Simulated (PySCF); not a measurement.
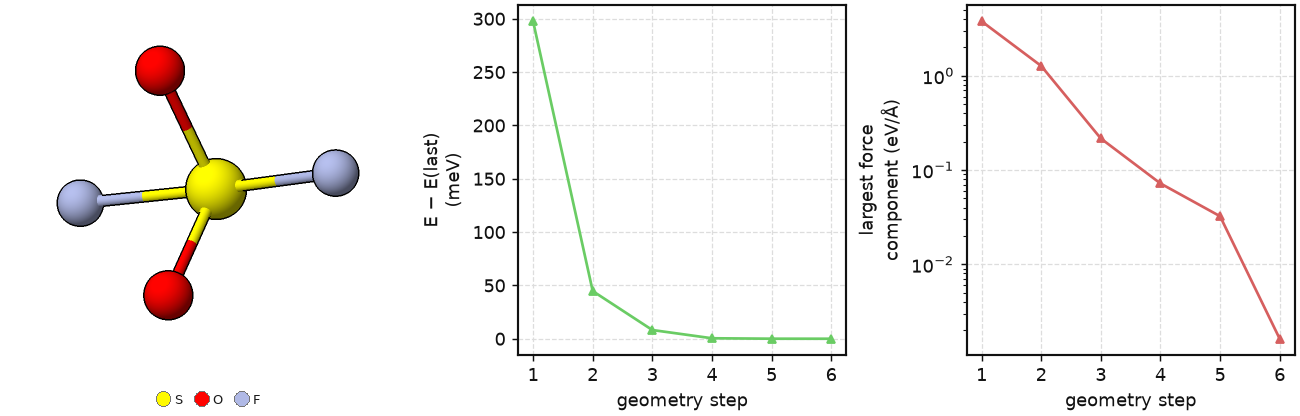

Beside the plot: the molecule at the start.

History of a geometry optimisation. The start has point group C2v, which is kept. A held symmetry can leave a saddle point.

System: SO2F2 (SMILES O=[S@TB18](=O)(F)F).
Method: RKS-based PBE0, S def2-SVP, O def2-SVP, F def2-SVP; non-relativistic Hamiltonian; density fitting in PySCF.

Q: How did the optimisation end?

A: The optimisation met its thresholds at geometry 6, counting the start as the first. The energy fell by about 300 meV from the first step to the last. The largest force component goes from about 3.8 eV/Å at the start to 1.6 × 10⁻³ eV/Å at the end.

The PySCF run behind this (5 atoms in its input) took 12 s (wall time) on 4 threads (processor not recorded).
